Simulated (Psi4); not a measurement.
# CrCl2O2 (SMILES [O]=[Cr](=[O])([Cl])[Cl]): revPBE/def2-SVP

Aim: the energy change on altering one bond length of CrCl2O2 at revPBE/def2-SVP, from 2 runs. 

Program for the calculation: Psi4 1.11.

2 further runs of the same task are left out: 2 that didn't finish.

### 1 Starting point

CrCl2O2 has 5 atoms, charge 0, and is taken as a singlet. SMILES: `[O]=[Cr](=[O])([Cl])[Cl]`. Geometry: relaxed at PBE0-D4/def2-TZVP.

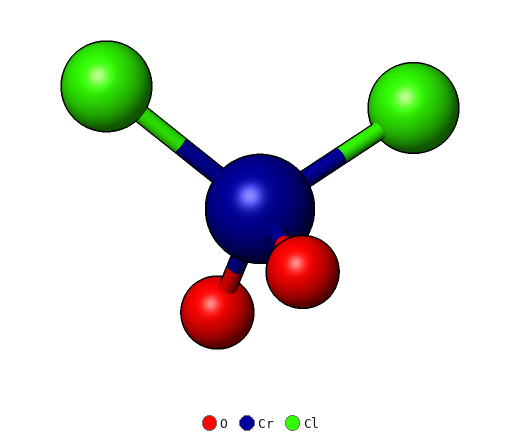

Viewed from a chosen angle; oxygen red, chromium blue, chlorine green.

### 2 A single-point energy at revPBE/def2-SVP

The input, input.dat:

```
memory 2.2 GB

molecule {
  O
  Cr 1 R2
  O 2 R3 1 A3
  Cl 2 R4 1 A4 3 D4
  Cl 2 R5 1 A5 3 D5

  R2 = 1.536163
  R3 = 1.536175
  A3 = 108.96934
  R4 = 2.104385
  A4 = 109.28103
  D4 = 119.35059
  R5 = 2.104392
  A5 = 109.28086
  D5 = -119.35028
  symmetry c1
  no_reorient
  no_com
}

set {
  basis                def2-SVP
  puream               true
  e_convergence        1e-09
  d_convergence        1e-08
  scf_type             pk
  dft_radial_points    99
  dft_spherical_points 590
}

result, w = energy("revpbe", return_wfn=True)
oeprop(w, "MULLIKEN_CHARGES", "DIPOLE", "WIBERG_LOWDIN_INDICES", title="REVPBE")
print_variables()
```

Command:

```bash
$ psi4 input.dat output.dat -n 1
```

output.dat:

```text
[...]
  Running in c1 symmetry.
[...]
  Nuclear repulsion =  491.551570682728482
[...]
  Multiplicity = 1
[...]
  Nalpha       = 37
  Nbeta        = 37
[...]
    Number of basis functions: 95
[...]
   @RKS iter   1: -2107.30339981552561    6.95455e+00   4.40587e-02 ADIIS/DIIS
[...]
   @RKS iter  20: -2114.61103519764038   -1.36424e-12   1.11690e-09 DIIS
[...]
    Orbital Energies [Eh]
    ---------------------
    Doubly Occupied:
       1A   -214.705985     2A   -100.688027     3A   -100.687973
       4A    -24.488612     5A    -20.859300     6A    -20.858612
       7A    -20.857915     8A    -18.851720     9A    -18.851714
      10A     -9.212229    11A     -9.212193    12A     -7.033877
      13A     -7.033870    14A     -7.029062    15A     -7.029057
      16A     -7.027048    17A     -7.027035    18A     -2.894424
      19A     -1.893800    20A     -1.885897    21A     -1.875194
      22A     -0.882770    23A     -0.871063    24A     -0.767882
      25A     -0.762256    26A     -0.431118    27A     -0.425694
      28A     -0.412873    29A     -0.404602    30A     -0.394854
      31A     -0.375686    32A     -0.359638    33A     -0.335280
      34A     -0.331169    35A     -0.303963    36A     -0.302909
[...]
  @RKS Final Energy: -2114.61103519764038
   => Energetics <=
    Nuclear Repulsion Energy =            491.5515706827284816
    One-Electron Energy =               -3890.5019541557826415
    Two-Electron Energy =                1406.1202613791185740
    DFT Exchange-Correlation Energy =    -121.7809131037049184
    Empirical Dispersion Energy =           0.0000000000000000
    VV10 Nonlocal Energy =                  0.0000000000000000
    Total Energy =                      -2114.6110351976403763
[...]
 Multipole Moments:
 ------------------------------------------------------------------------------------
     Multipole            Electronic (a.u.)      Nuclear  (a.u.)        Total (a.u.)
 ------------------------------------------------------------------------------------
 L = 1.  Multiply by 2.5417464519 to convert [e a0] to [Debye]
 Dipole X            :          0.0000154           -0.0000044            0.0000110
 Dipole Y            :          0.3800141           -0.1732036            0.2068104
 Dipole Z            :          0.2711808           -0.1236034            0.1475774
 Magnitude           :                                                    0.2540662
[...]
  Mulliken Charges: (a.u.)
   Center  Symbol    Alpha    Beta     Spin     Total
       1     O     4.12375  4.12375  0.00000 -0.24749
       2    CR    11.69427 11.69427  0.00000  0.61146
       3     O     4.12375  4.12375  0.00000 -0.24750
       4    CL     8.52912  8.52912  0.00000 -0.05824
       5    CL     8.52912  8.52912  0.00000 -0.05824
   Total alpha = 37.00000, Total beta = 37.00000, Total charge =  0.00000
  Wiberg Bond Indices using Orthogonal Lowdin Orbitals:
[...]
```

Run time: 22 s. Hardware: 1 thread of Intel Xeon Platinum 8259CL at 2.50GHz (Skylake/Cascade Lake), shared host; peak memory 0.93 GiB.

### 3 The distorted shape: energy and gradient at revPBE/def2-SVP

The input, job.json:

```json
{
 "schema_name": "qcschema_input",
 "schema_version": 1,
 "molecule": {
  "schema_name": "qcschema_molecule",
  "schema_version": 2,
  "symbols": ["O", "Cr", "O", "Cl", "Cl"],
  "geometry": [0.57011147, -0.61158151, 3.19537948, 0.01094151, -0.66604342, 0.34733544, 1.63570914, -2.72665748, -0.89408234, -3.83434879, -1.50631014, -0.22005483, 1.06667481, 3.3927009, -1.47676427],
  "molecular_charge": 0,
  "molecular_multiplicity": 1,
  "fix_symmetry": "c1"
 },
 "driver": "gradient",
 "model": {
  "method": "revpbe",
  "basis": "def2-SVP"
 },
 "keywords": {
  "puream": true,
  "e_convergence": 1e-09,
  "d_convergence": 1e-08,
  "scf_type": "pk",
  "dft_radial_points": 99,
  "dft_spherical_points": 590
 }
}
```

Command:

```bash
$ psi4 --qcschema job.json -n 1 --memory 2200MB
```

stdout (excerpt; [...] marks lines left out):

```text
[...]
  Running in c1 symmetry.
[...]
  Nuclear repulsion =  470.913786430412301
[...]
  Multiplicity = 1
[...]
  Nalpha       = 37
  Nbeta        = 37
[...]
    Number of basis functions: 95
[...]
   @RKS iter   1: -2104.34606928965695    9.70644e+00   4.55117e-02 DIIS/ADIIS
[...]
   @RKS iter  21: -2114.59833519834319   -5.00222e-12   2.24324e-09 DIIS
[...]
  @RKS Final Energy: -2114.59833519834319
   => Energetics <=
    Nuclear Repulsion Energy =            470.9137864304123013
    One-Electron Energy =               -3849.1054875877725863
    Two-Electron Energy =                1385.3097159783585539
    DFT Exchange-Correlation Energy =    -121.7163500193411352
    Empirical Dispersion Energy =           0.0000000000000000
    VV10 Nonlocal Energy =                  0.0000000000000000
    Total Energy =                      -2114.5983351983431930
[...]
 Multipole Moments:
 ------------------------------------------------------------------------------------
     Multipole            Electronic (a.u.)      Nuclear  (a.u.)        Total (a.u.)
 ------------------------------------------------------------------------------------
 L = 1.  Multiply by 2.5417464519 to convert [e a0] to [Debye]
 Dipole X            :         -0.4682902            0.1629053           -0.3053849
 Dipole Y            :         -0.2094506           -0.0300049           -0.2394555
 Dipole Z            :         -0.0136625            0.0579559            0.0442934
 Magnitude           :                                                    0.3905903
[...]
  -Total Gradient:
     Atom            X                  Y                   Z
    ------   -----------------  -----------------  -----------------
       1       -0.005734215464    -0.000955186465    -0.024792242698
       2        0.000701325410    -0.057182410620     0.029769797282
       3       -0.015012276048     0.017465424440     0.010835357756
       4        0.010848089647     0.002458130689     0.001555147172
       5        0.009167437457     0.038233081119    -0.017385634706
[...]
```

The result, in JSON:

```text
{
 "driver": "gradient",
 "model": {
  "method": "revpbe",
  "basis": "def2-SVP"
 },
 "success": true,
 "return_result": [-0.0057342154642263665, -0.0009551864654971758, -0.0247922426975678, 0.0007013254099603877, -0.05718241062029997, 0.029769797281815738, -0.015012276048331968, 0.017465424440110983, 0.010835357756450392, 0.01084808964669981, 0.0024581306887861767, 0.0015551471716444241, 0.00916743745732989, 0.038233081118513756, -0.01738563470618476],
 "properties": {
  "calcinfo_nbasis": 95,
  "calcinfo_nmo": 95,
  "calcinfo_nalpha": 37,
  "calcinfo_nbeta": 37,
  "calcinfo_natom": 5,
  "nuclear_repulsion_energy": 470.9137864304123,
  "return_energy": -2114.598335198343,
  "return_gradient": [-0.0057342154642263665, -0.0009551864654971758, -0.0247922426975678, 0.0007013254099603877, -0.05718241062029997, 0.029769797281815738, -0.015012276048331968, 0.017465424440110983, 0.010835357756450392, 0.01084808964669981, 0.0024581306887861767, 0.0015551471716444241, 0.00916743745732989, 0.038233081118513756, -0.01738563470618476],
  "scf_one_electron_energy": -3849.1054875877726,
  "scf_two_electron_energy": 1385.3097159783586,
  "scf_xc_energy": -121.71635001934114,
  "scf_dipole_moment": [-0.3053849217667566, -0.23945551666488152, 0.04429339232716778],
  "scf_total_energy": -2114.598335198343,
  "scf_total_gradient": [-0.0057342154642263665, -0.0009551864654971758, -0.0247922426975678, 0.0007013254099603877, -0.05718241062029997, 0.029769797281815738, -0.015012276048331968, 0.017465424440110983, 0.010835357756450392, 0.01084808964669981, 0.0024581306887861767, 0.0015551471716444241, 0.00916743745732989, 0.038233081118513756, -0.01738563470618476],
  "scf_iterations": 21
 }
}
```

Run time: 30 s. Hardware: 1 thread of Intel Xeon Platinum 8259CL at 2.50GHz (Skylake/Cascade Lake), shared host; peak memory 0.92 GiB.

### 4 What came out

Level: revPBE/def2-SVP.

```
                                                           quantity           value
                                          first shape: total energy  -2114.61104 Eh
                                         first shape: dipole moment          0.65 D
                                           first shape: HOMO energy        -8.17 eV
                                           first shape: LUMO energy        -5.59 eV
                                         first shape: HOMO–LUMO gap         2.59 eV
                                      distorted shape: total energy  -2114.59834 Eh
                                     distorted shape: dipole moment          0.99 D
                                       distorted shape: HOMO energy        -7.69 eV
                                       distorted shape: LUMO energy        -5.97 eV
                                     distorted shape: HOMO–LUMO gap         1.72 eV
                          distorted shape: largest force on an atom      3.315 eV/Å
energy change with the Cr2–Cl5 bond stretched from 2.104 to 2.420 Å        0.346 eV
```

With the Cr2–Cl5 bond stretched from 2.104 to 2.420 Å the energy rises by 0.35 eV (33.3 kJ/mol). The first shape isn't relaxed at this level, so the change isn't measured from a minimum. Mulliken charges (first shape) run from -0.25 on O3 to +0.61 on Cr2; they depend strongly on the basis.
